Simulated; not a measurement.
# Spin valve Ir(100) / 4 Fe(100) / 4 Ir(100) / 4 Fe(100) / Ir(100) and its spacer series

Aim: conductance with parallel and antiparallel films against the spacer's thickness, first Ir(100) / 4 Fe(100) / 4 Ir(100) / 4 Fe(100) / Ir(100).

Program: an electronic-structure code. Level of theory: plane-wave DFT, PBE, PAW files, collinear spin; ballistic transport by layer matching (Landauer), zero bias; PAW set soft_1. Results are calculated unless marked as measured.

In doubt: warnings of the run leave room for a lower electronic state, so energies may not be the lowest and differences between runs may mislead.

**1. Starting point**

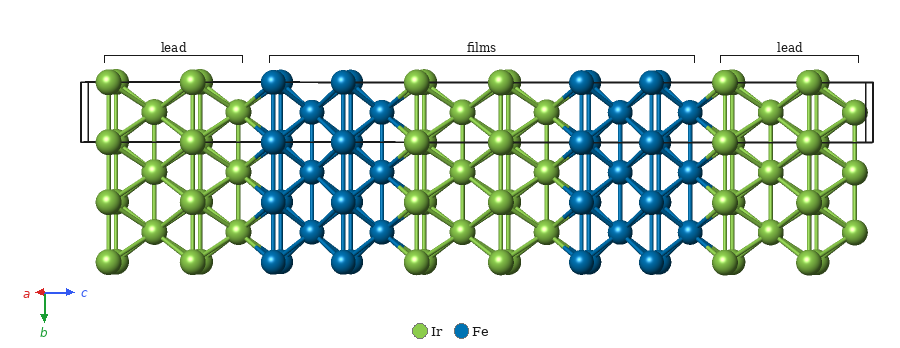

The cell as given, from the side, with the c axis across the page (iridium green, iron blue). 1×3×1 cells are drawn. Some periodic images of atoms are drawn too.

The cell holds 20 atoms: 12 Ir and 8 Fe. Its edges and angles: a = 2.715 Å, b = 2.715 Å, c = 35.819 Å, α = 90.0°, β = 90.0°, γ = 90.0°. It derives from Ir and Fe. Regions: lead, 8 atoms (8 Ir); films, 12 atoms (8 Fe and 4 Ir). The structure is stacked along c, and the current runs across the ab planes.

**2. Parallel, 4-layer spacer**

Two magnetic films with parallel starting moments sit in the lead. A narrow smearing and a dense mesh are used since the coupling energy is a small difference of large numbers. Energies from -0.27 to 0.27 eV in steps of 0.036 eV cover the slope of the Fermi function at 300 K, so the program can form a conductance.

Contents of input.yaml:

```yaml
crystal:
  lattice:
    - [2.7148657757, 0.0, 0.0]
    - [0.0, 2.7148657757, 0.0]
    - [0.0, 0.0, 35.8189972116]
  atoms:
    - { symbol: Ir, position: [0.0, 0.0, 0.0267972326] }
    - { symbol: Ir, position: [0.5, 0.5, 0.0803916978] }
    - { symbol: Ir, position: [0.0, 0.0, 0.133986163] }
    - { symbol: Ir, position: [0.5, 0.5, 0.1875806282] }
    - { symbol: Fe, position: [0.0, 0.0, 0.2366820119], spin: 3.0 }
    - { symbol: Fe, position: [0.5, 0.5, 0.2812903141], spin: 3.0 }
    - { symbol: Fe, position: [0.0, 0.0, 0.3258986163], spin: 3.0 }
    - { symbol: Fe, position: [0.5, 0.5, 0.3705069185], spin: 3.0 }
    - { symbol: Ir, position: [0.0, 0.0, 0.4196083022] }
    - { symbol: Ir, position: [0.5, 0.5, 0.4732027674] }
    - { symbol: Ir, position: [0.0, 0.0, 0.5267972326] }
    - { symbol: Ir, position: [0.5, 0.5, 0.5803916978] }
    - { symbol: Fe, position: [0.0, 0.0, 0.6294930815], spin: 3.0 }
    - { symbol: Fe, position: [0.5, 0.5, 0.6741013837], spin: 3.0 }
    - { symbol: Fe, position: [0.0, 0.0, 0.7187096859], spin: 3.0 }
    - { symbol: Fe, position: [0.5, 0.5, 0.7633179881], spin: 3.0 }
    - { symbol: Ir, position: [0.0, 0.0, 0.8124193718] }
    - { symbol: Ir, position: [0.5, 0.5, 0.866013837] }
    - { symbol: Ir, position: [0.0, 0.0, 0.9196083022] }
    - { symbol: Ir, position: [0.5, 0.5, 0.9732027674] }
magnetization:
  spin_polarized: true
kpoints:
  mp_grid: { grid: [15, 15, 1] }
hamiltonian:
  xc: pbe
  pseudopotentials: { kind: paw, paw: { folder: soft_1 } }
scf:
  occupations: { method: fermi_dirac, width: 0.05 }
output:
  transmission:
    leads: [[0, 1]]
    kmesh: [24, 24]
    e_range: [-0.27, 0.27]
    de: 0.036
  write_potential: true
  write_density: true
  volumetric_format: npy
```

Command:

```console
dft run input.yaml --threads 8 --pin off --max-ram 15360MiB --backend cpu --events-out ev --progress --plain --runs-dir out
```

Numbers of over 12 decimals in the logs are rounded to 6 here.

What it wrote:

```text
Engine: dft, x86_64-unknown-linux-gnu
Pseudopotentials: kind: paw
Pseudopotential: Ir, paw, valence charge 17, recommended cutoff 420 eV (normal), soft_1/Ir.paw
Pseudopotential: Fe, paw, valence charge 16, recommended cutoff 420 eV (normal), soft_1/Fe.paw
Functional definition: PBE
  parameter kappa = 0.804
  parameter beta = 0.066725
  exchange = pbe_x(kappa = kappa, mu = beta*pi^2/3)
  correlation = pbe_c(beta = beta)
Crystal: 20 atoms, lattice volume = 264.004 Å³
Basis set: ecut = 420 eV, 5259 PW (Γ)
Bands: 214, of which v1, the nominal top of the filled ones, is band 166 counted from 1 (165 counted from 0)
Symmetry: 16 space group operations
Space group: P4/nmm (ITA 129), of the structure as read, at distance tolerance 6.4e-5 Å
Magnetic group: BNS 129.411 (UNI 1071), of the structure as read, at distance tolerance 6.4e-5 Å
k-points: 36 of 225
Non-local potential: Ir, projectors of the file, l = 0: 3, l = 1: 2, l = 2: 2, l = 3: 1
Non-local potential: Fe, projectors of the file, l = 0: 3, l = 1: 2, l = 2: 3, l = 3: 1
PAW form: soft (Blöchl's): semilocal exchange-correlation on the pseudo side does not see the compensation charge
PAW one-centre angular grid: Ir, 590 points (default); XC on 64 Gauss nodes
PAW one-centre angular grid: Fe, 590 points (default); XC on 64 Gauss nodes
Initial density: superposition of atomic densities (chi_scale 0.1, normalization cell)
Starting moments: Σ|m| = 24 μB on 8 of 20 sites
Initial wavefunctions: pseudopotential atomic-orbital guess
Functional: x = pbe(κ = 0.804, μ = 0.219515), c = pbe(β = 0.066725)
SCF iter   1: F=—  HF=-179084.824581 eV  |F-HF|=—  |Δ(HF+E_count)|=         —  Δρ=4.58e-2 (↑4.58e-2 ↓3.81e-2)  dr2=1.50e2  dr2_m=1.39e0  M=19.177 μB ∫|m|=19.924 μB  β_m=0.30  ethr=3.10e-3  ⟨swp⟩=4.8  Hψ=47095  notcnv=0  defer=540
Mixer restart at iter 1: flushing history
preconditioner: auto → Kerker (q_TF=auto, 2.835 Å⁻¹)  [metal: Δε(μ)=0.002 eV  Ē_g=7.670 eV  σ=0.050 eV  W_gap=0.01  n_scr=108 (ndim 8)  ℏωp=30.0 eV  f_vac=0.000  D(μ)=18.34/eV (n_scr^D=224)]
spin=Collinear: Kerker preconditioning applied to the charge; magnetization (m = ρ↑ − ρ↓) channel mixes plain (no charge-response kernel on spin).
SCF iter   2: F=—  HF=-179083.133281 eV  |F-HF|=—  |Δ(HF+E_count)|=    1.69e0  Δρ=2.99e-2 (↑2.24e-2 ↓2.99e-2)  dr2=1.28e2  dr2_m=4.89e-1  M=19.280 μB ∫|m|=20.227 μB  β_m=0.50  ethr=3.10e-3  ⟨swp⟩=2.0  Hψ=19083  notcnv=0  defer=1756
SCF iter   3: F=—  HF=-179086.769806 eV  |F-HF|=—  |Δ(HF+E_count)|=    3.64e0  Δρ=1.40e-2 (↑1.40e-2 ↓1.19e-2)  dr2=4.65e1  dr2_m=1.34e-1  M=18.820 μB ∫|m|=20.143 μB  β_m=0.49  ethr=3.10e-3  ⟨swp⟩=2.5  Hψ=22290  notcnv=0  defer=1762
SCF iter   4: F=—  HF=-179085.674348 eV  |F-HF|=—  |Δ(HF+E_count)|=    1.10e0  Δρ=1.24e-2 (↑1.24e-2 ↓8.42e-3)  dr2=1.42e1  dr2_m=5.73e-2  M=18.921 μB ∫|m|=20.587 μB  β_m=0.55  ethr=3.10e-3  ⟨swp⟩=2.0  Hψ=19104  notcnv=0  defer=1717
SCF iter   5: F=—  HF=-179085.158369 eV  |F-HF|=—  |Δ(HF+E_count)|=   5.16e-1  Δρ=1.02e-2 (↑8.72e-3 ↓1.02e-2)  dr2=5.04e0  dr2_m=2.72e-2  M=18.919 μB ∫|m|=20.580 μB  β_m=0.56  ethr=3.10e-3  ⟨swp⟩=2.0  Hψ=16874  notcnv=0  defer=1714
SCF iter   6: F=—  HF=-179085.583611 eV  |F-HF|=—  |Δ(HF+E_count)|=   4.25e-1  Δρ=6.89e-3 (↑2.93e-3 ↓6.89e-3)  dr2=3.92e-1  dr2_m=1.69e-2  M=19.276 μB ∫|m|=20.849 μB  β_m=0.77  ethr=1.52e-3  ⟨swp⟩=2.0  Hψ=18895  notcnv=0  defer=1759
SCF iter   7: F=—  HF=-179085.708934 eV  |F-HF|=—  |Δ(HF+E_count)|=   1.25e-1  Δρ=4.33e-3 (↑4.33e-3 ↓3.02e-3)  dr2=5.74e-1  dr2_m=2.46e-3  M=19.461 μB ∫|m|=21.053 μB  β_m=0.77  ethr=1.18e-4  ⟨swp⟩=2.2  Hψ=21260  notcnv=0  defer=1764
SCF iter   8: F=—  HF=-179085.691694 eV  |F-HF|=—  |Δ(HF+E_count)|=   1.72e-2  Δρ=2.50e-3 (↑2.50e-3 ↓1.89e-3)  dr2=2.01e-1  dr2_m=1.10e-3  M=19.472 μB ∫|m|=21.048 μB  β_m=0.61  ethr=1.18e-4  ⟨swp⟩=2.1  Hψ=18954  notcnv=0  defer=1732
SCF iter   9: F=—  HF=-179085.687608 eV  |F-HF|=—  |Δ(HF+E_count)|=   4.09e-3  Δρ=4.65e-4 (↑4.15e-4 ↓4.65e-4)  dr2=1.27e-2  dr2_m=2.80e-5  M=19.429 μB ∫|m|=21.012 μB  β_m=0.80  ethr=6.06e-5  ⟨swp⟩=2.0  Hψ=16512  notcnv=0  defer=1732
[...]
SCF iter  11: F=—  HF=-179085.687664 eV  |F-HF|=—  |Δ(HF+E_count)|=   1.02e-4  Δρ=8.84e-5 (↑8.84e-5 ↓7.33e-5)  dr2=8.32e-5  dr2_m=7.19e-7  M=19.418 μB ∫|m|=21.005 μB  β_m=0.62  ethr=1.13e-6  ⟨swp⟩=1.0  Hψ=15409  notcnv=0  defer=1732
SCF iter  12: F=—  HF=-179085.687660 eV  |F-HF|=—  |Δ(HF+E_count)|=   4.04e-6  Δρ=4.88e-5 (↑3.06e-5 ↓4.88e-5)  dr2=6.84e-5  dr2_m=9.09e-7  M=19.417 μB ∫|m|=21.004 μB  β_m=0.70  ethr=2.50e-8  ⟨swp⟩=2.0  Hψ=19174  notcnv=0  defer=1732
SCF iter  13: F=—  HF=-179085.687663 eV  |F-HF|=—  |Δ(HF+E_count)|=   2.80e-6  Δρ=4.01e-5 (↑4.01e-5 ↓3.86e-5)  dr2=2.56e-5  dr2_m=1.62e-6  M=19.417 μB ∫|m|=21.004 μB  β_m=0.67  ethr=2.06e-8  ⟨swp⟩=1.5  Hψ=15849  notcnv=0  defer=1732
SCF iter  14: F=—  HF=-179085.687662 eV  |F-HF|=—  |Δ(HF+E_count)|=   6.61e-7  Δρ=2.31e-5 (↑2.31e-5 ↓2.12e-5)  dr2=1.38e-5  dr2_m=4.86e-8  M=19.417 μB ∫|m|=21.004 μB  β_m=0.59  ethr=7.71e-9  ⟨swp⟩=2.0  Hψ=19112  notcnv=0  defer=1732
SCF iter  15: F=—  HF=-179085.687662 eV  |F-HF|=—  |Δ(HF+E_count)|=   5.49e-7  Δρ=8.29e-6 (↑8.29e-6 ↓6.79e-6)  dr2=7.52e-6  dr2_m=7.07e-9  M=19.418 μB ∫|m|=21.004 μB  β_m=0.66  ethr=4.17e-9  ⟨swp⟩=1.0  Hψ=15408  notcnv=0  defer=1732
SCF iter  16: F=—  HF=-179085.687662 eV  |F-HF|=—  |Δ(HF+E_count)|=   6.13e-8  Δρ=6.13e-6 (↑6.13e-6 ↓3.54e-6)  dr2=9.22e-7  dr2_m=9.57e-9  M=19.417 μB ∫|m|=21.004 μB  β_m=0.58  ethr=2.27e-9  ⟨swp⟩=1.0  Hψ=15408  notcnv=0  defer=1732
SCF iter  17: F=—  HF=-179085.687662 eV  |F-HF|=—  |Δ(HF+E_count)|=   2.31e-8  Δρ=2.52e-6 (↑1.84e-6 ↓2.52e-6)  dr2=2.73e-7  dr2_m=5.05e-9  M=19.417 μB ∫|m|=21.004 μB  β_m=0.64  ethr=2.78e-10  ⟨swp⟩=1.1  Hψ=15419  notcnv=0  defer=1732
SCF iter  18: F=—  HF=-179085.687662 eV  |F-HF|=—  |Δ(HF+E_count)|=  5.24e-10  Δρ=2.00e-6 (↑2.00e-6 ↓1.95e-6)  dr2=2.04e-7  dr2_m=8.59e-10  M=19.417 μB ∫|m|=21.004 μB  β_m=0.59  ethr=8.22e-11  ⟨swp⟩=1.0  Hψ=15408  notcnv=0  defer=1732
SCF iter  19: F=—  HF=-179085.687662 eV  |F-HF|=—  |Δ(HF+E_count)|=  9.60e-10  Δρ=1.73e-6 (↑1.73e-6 ↓1.08e-6)  dr2=4.79e-8  dr2_m=5.32e-10  M=19.417 μB ∫|m|=21.004 μB  β_m=0.47  ethr=6.13e-11  ⟨swp⟩=2.0  Hψ=17822  notcnv=0  defer=1732
SCF iter  20: F=-179085.687662 eV  HF=-179085.687662 eV  |F-HF|=1.37e-8  |Δ(HF+E_count)|=  3.49e-10  Δρ=8.15e-7 (↑4.58e-7 ↓8.15e-7)  dr2=1.41e-8  dr2_m=2.23e-10  M=19.417 μB ∫|m|=21.004 μB  ethr=1.44e-11  ⟨swp⟩=7.9  Hψ=55152  notcnv=0
SCF 1 converged in 20 iterations: F = -179085.687662 eV  dr2 = 1.41e-8
  greatest PAW one-centre occupation: 1.001 electrons in one spin orbital (limit 2), on the Fe atom at site 14 (counted from 0), in its partial waves of l = 1
WARN: an SCF from antiferromagnetic starting moments (0.00, 0.00, 0.00, 0.00, -3.00, -3.00, -3.00, -3.00, 0.00, 0.00, 0.00, 0.00, 3.00, 3.00, 3.00, 3.00, 0.00, 0.00, 0.00, 0.00 Bohr magnetons, atom by atom) was not made, by what the run has read of turns of its moments that order reads lower: the deck asks for what bars it, or types moments that do (magnetization.spin_polarized, in the input reference, names some of  [...]
transmission: 1153 of 11466 steps passed
transmission: 2303 of 11466 steps passed
[...]
transmission: 11466 of 11466 steps passed
SCF converged after 20 iterations
Magnetization: 19.4174 μB (175.7087 up, 156.2913 down)
Absolute magnetization: 21.0161 μB (∫|ρ↑−ρ↓|, with the PAW one-centre terms)
Spin contamination: 1.1679 ħ² per cell (⟨S²⟩ above its minimum at these occupations)
Per-site moments (μB) at R_I (Å): [(-9.22120658174841e-5, 1.119882), (0.013198, 1.119882), (-0.068162, 1.119882), (0.080942, 1.073966), (2.367072, 1.030284), (2.526697, 1.030284), (2.522634, 1.030284), (2.352726, 1.030284), (0.085722, 1.073966), (-0.060620, 1.119882), (-0.060620, 1.119882), (0.085722, 1.073966), (2.352726, 1.030284), (2.522634, 1.030284), (2.526697, 1.030284), (2.367072, 1.030284), (0.080942, 1.073966), (-0.068162, 1.119882), (0.013198, 1.119882), (-9.221206581718447e-5, 1.119882)]
Free energy (F): -179085.687662 eV
Harris-Foulkes:  -179085.687662 eV  (|F-HF|=1.37e-8)
Internal energy: -179085.531367 eV  (E = F + TS)
E sigma→0 (E₀):  -179085.609514 eV
Entropy (-TS):   -0.156295 eV (-7.815 meV/atom)
Fermi energy:    22.911535 eV
--- Per-component energies (eV) ---
  E_band       = -2719.784699
  E_kinetic    = 9119.900619
  E_local      = -32611.320994  (includes V_loc(G=0)·N_el)
  E_nonlocal   = 4598.218571
  E_hartree    = 13180.006692
  E_xc         = -3649.713070
  E_vxc        = -4219.681961  (∫ρ·V_xc dr)
  E_paw        = -122237.662227  (= ΣΔE_a)
  E_vpaw       = -5966.909613  (= ΣTr[D̂ρ^β])
  E_aug_tail   = -0.004207  (compensation charges beyond the density's cutoff)
  E_ewald      = -47484.956751
  E_smearing   = -0.156295  (= −TS)
  E_closure    = -0.000000  (closes the sum)
  Σ components = -179085.687662   (vs F -179085.687662, Δ=0.00e0)
--- Band table (eV; the first three rows and the last of 72) ---
  k-point 0 ↑: bands = [... 162 lower, 21.7516, 21.7692, 21.7692, 21.8028, 22.0167, 22.0526, 22.2395, 22.2431, ... 44 higher]
  k-point 1 ↑: bands = [... 162 lower, 21.7065, 21.7445, 21.7746, 21.8392, 21.9889, 21.9926, 22.0175, 22.0983, ... 44 higher]
  k-point 2 ↑: bands = [... 162 lower, 21.5844, 21.6530, 21.7153, 21.7499, 21.8412, 21.8732, 21.8809, 22.0307, ... 44 higher]
  k-point 35 ↓: bands = [... 162 lower, 24.5561, 24.5621, 24.5756, 24.5831, 24.7333, 24.7861, 24.8169, 24.8171, ... 44 higher]
--- Transmission ---
  basis      : 69 plane waves across, 63 finite elements along
  points     : 91, standing for a mesh of 24 x 24
  filling    : by the input's occupations and mesh, since the crystals that have channels conduct as metals do. If one of these is a semiconductor, that mesh has misplaced its level
  energies   : 16 from -0.270000 to 0.270000 eV about the Fermi level, 0.036000 eV apart; the leads are filled to 0.000000 eV, and channels, transmission and decay are at 0.018000 eV
  crystal 0  : Ir1, at the sites [0, 1], period 1.9197 Å, over 15.36 Å; its Hamiltonian steps by up to 17.7 meV
    offset         : up to 0.0000 Å between an atom of the period and one for which it stands
    filled         : 18.3 meV over the level at which it is neutral
    channels       : 2.027778e0 up, 2.055556e0 down
    conductance    : 2.1334e15 S/m² at 300 K; may be off by some 0.0 % by where its bands' edges are placed, 7.6 % from the k-mesh, 0.3 % from the distance to neutral
    slowest decay  : 0.0207 /Å at (0.4583, 0.2917)
  junction   : crystal 0 to crystal 0, 0.70 to 34.60 Å
    transmission   : 6.731164e-1 up, 3.797376e-1 down
    conductance    : 5.4449e14 S/m² at 300 K (5.4291e14 on every other point, 5.4633e14 on every other energy)
    error estimate : 0.3 % from the energy spacing and 0.3 % from band edges of the leads and from resonances (wavevectors taken as independent; lower de), 7.9 % from the k-mesh, 22.1 % from the steps of its leads' Hamiltonians or their offsets (lay more layers), 0.4 % from the distance to neutral
    resistance     : 1.3223e-3 Ω µm² beyond half of each lead's own
```

Elapsed: 4.5 min, on 8 threads of Intel Xeon at 2.70GHz, shared host; peak memory 4.1 GiB.

Numbers from this step:

```yaml
free_energy: -179085.6877 eV
energy_at_zero_smearing: -179085.6095 eV
fermi_energy: 22.91 eV
magnetization: 19.42 μB
absolute_magnetization: 21.02 μB
cell_area: 7.370 Å²
step_of_the_lead_s_potential: 17.7 meV
ballistic_conductance_of_the_lead: 2.13e15 S/m²
estimated_errors_of_the_lead_s_conductance: 0, 7.6, 0.3 % (band edges, k-mesh, distance from neutral)
lead_conductance_per_cell: 2.029 G₀
conductance_of_the_junction: 5.44e14 S/m²
junction_conductance_per_cell: 0.5180 G₀
estimated_errors_of_the_junction_s_conductance: 0.3, 0.3, 7.9, 22.1, 0.4 % (energy step, band edges, k-mesh, leads' steps, distance from neutral)
area_resistance_that_the_stack_adds_contact_term_taken_off_spin_by_spin: 1.322 fΩ m²
```

Per spin. The transmission, zone mean by energy, zero at the Fermi level:

```tsv
energy (eV)	T up	T down
-0.270	0.640	0.329
-0.234	0.591	0.327
-0.198	0.589	0.333
-0.162	0.584	0.381
-0.126	0.594	0.422
-0.090	0.622	0.392
-0.054	0.634	0.378
-0.018	0.673	0.362
0.018	0.673	0.380
0.054	0.659	0.375
0.090	0.597	0.385
0.126	0.591	0.394
0.162	0.582	0.400
0.198	0.611	0.369
0.234	0.631	0.383
0.270	0.601	0.422
```

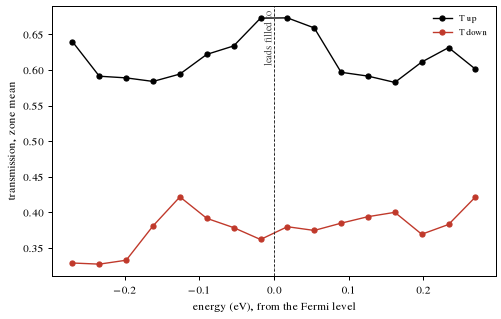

Transmission, zone mean, plotted against energy.

Per spin. The open channels, zone mean by energy, zero at the Fermi level:

```tsv
energy (eV)	lead up	lead down
-0.270	1.76	1.78
-0.234	1.78	1.78
-0.198	1.85	1.85
-0.162	1.88	1.88
-0.126	1.94	1.94
-0.090	1.97	1.97
-0.054	2.01	2.01
-0.018	2.06	2.03
0.018	2.03	2.06
0.054	1.99	1.99
0.090	2.03	2.03
0.126	2.03	2.03
0.162	2.03	2.03
0.198	2.16	2.19
0.234	2.15	2.15
0.270	2.09	2.09
```

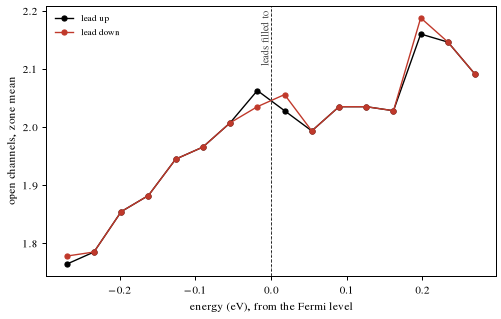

Open channels, zone mean against energy.

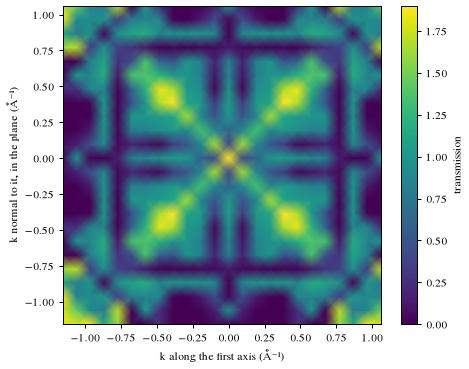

Transmission over k1 and k2. At -0.0180 eV from the Fermi level (the log's summary may quote the solved energy on the other side of it), spin up.

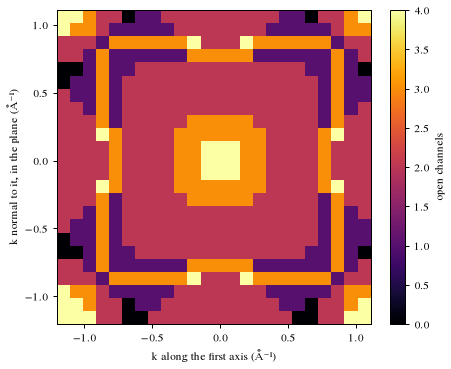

Open channels over k1 and k2. At -0.0180 eV from the Fermi level (the log's summary may quote the solved energy on the other side of it), spin up.

The lead's potential steps by 18 meV from period to period, small in itself. The program estimates the junction's conductance to 7.9 % from the k-mesh, 0.4 % from the leads' distance from neutral and 22 % from their steps; more lead layers would test the latter.

By hand: 1/G − 1/G_lead = 1/0.5445 − 1/2.133 = 1.37 fΩ m² with G in 10¹⁵ S/m²; the program, which takes the two spins apart, gives 1.32.

[end of part 1 of 3]

[Logs are printed without paths, hosts, clocks, repeated set-up lines and the standing remarks that a program may print on its own settings, such as how far it seeks lower states.]

[Hosts, paths, dates, database ids (printed as entryN), source tags and the programs' standing remarks are cut or masked in the printed files.]
